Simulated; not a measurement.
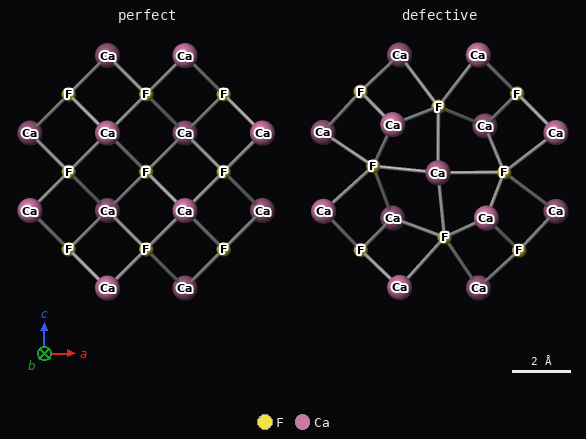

Left: perfect CaF2. Right: the same region with one point defect, after relaxing the atoms in a supercell of 96 sites. A ball-and-stick model of the atoms within 5.4 Å of one point, in a slice 3.4 Å thick across the line of sight, seen along the b axis.

Computed with DFT, PBEsol, PAW, plane waves. Set-up: plane-wave cutoff 420 eV; k-point mesh 1 × 1 × 1; mesh shifted by (0.25, 0.25, 0.25); collinear spin. Fermi-Dirac smearing of 0.01 eV. A uniform background neutralises the charged cell. The axes drawn are those of the host's conventional cell.

Q: Which defect is it?

A: A fluorine atom is replaced by calcium.

The charge state of the cell is +2.

Q: What does the relaxation do around it?

A: In the host the F atom has 4 Ca at 2.35 Å, 6 F at 2.71 Å; the Ca atom ends with 6 F at 2.28 to 2.32 Å. Of the host's atoms, a fluorine atom moves furthest from its site, by 0.50 Å. The Ca atom itself moves 0.06 Å from where it was put. The cell's net moment is 1.00 μB.

Limits of the set-up: the cell is charged, on a uniform background, and energies carry no finite-size correction.

Timing: the PBEsol relaxation behind this (96 atoms in its input) needed 28 s of wall time on one NVIDIA GB300 GPU, with 8 threads of Arm Neoverse V2. The command was `dft run in.yaml --threads 8 --pin off --max-ram 118750MiB --runs-dir r --events-out ev --progress --plain --backend cuda --devices 0,`. The machine was shared, and the program was a development build.
